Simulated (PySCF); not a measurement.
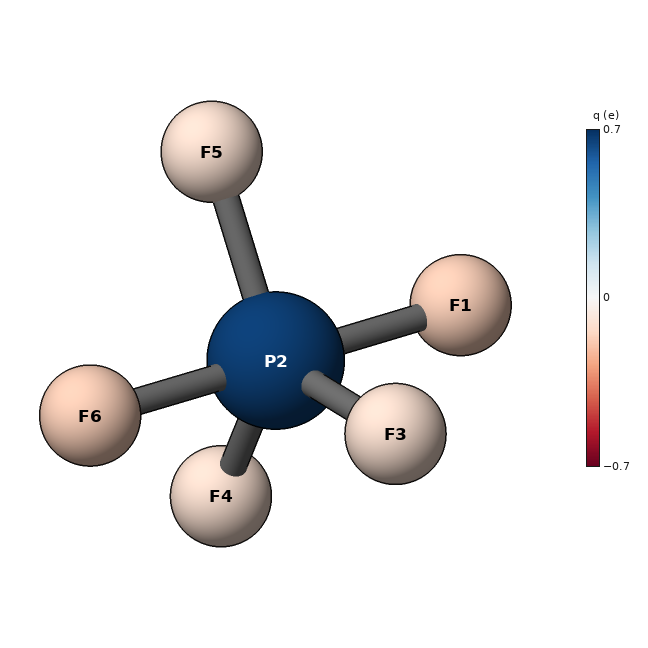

Atoms are coloured by their Hirshfeld charges. Computed geometry: PBE0-D3(BJ)/def2-SVP optimisation. No frequency run is at hand to confirm it as a minimum. Method: PBE0/pcSseg-1, gas phase (PySCF 2.14.0).

List the Hirshfeld charges.

| atom | value (e) |
| --- | --- |
| F1 | −0.17 |
| P2 | 0.66 |
| F3 | −0.11 |
| F4 | −0.11 |
| F5 | −0.11 |
| F6 | −0.17 |

Cost: the PBE0/pcSseg-1 NMR shielding run behind this (6 atoms in its input) took 7.4 s on one thread of Arm Neoverse V2, with a peak memory of 0.52 GiB. The host was shared, so the time is rough.
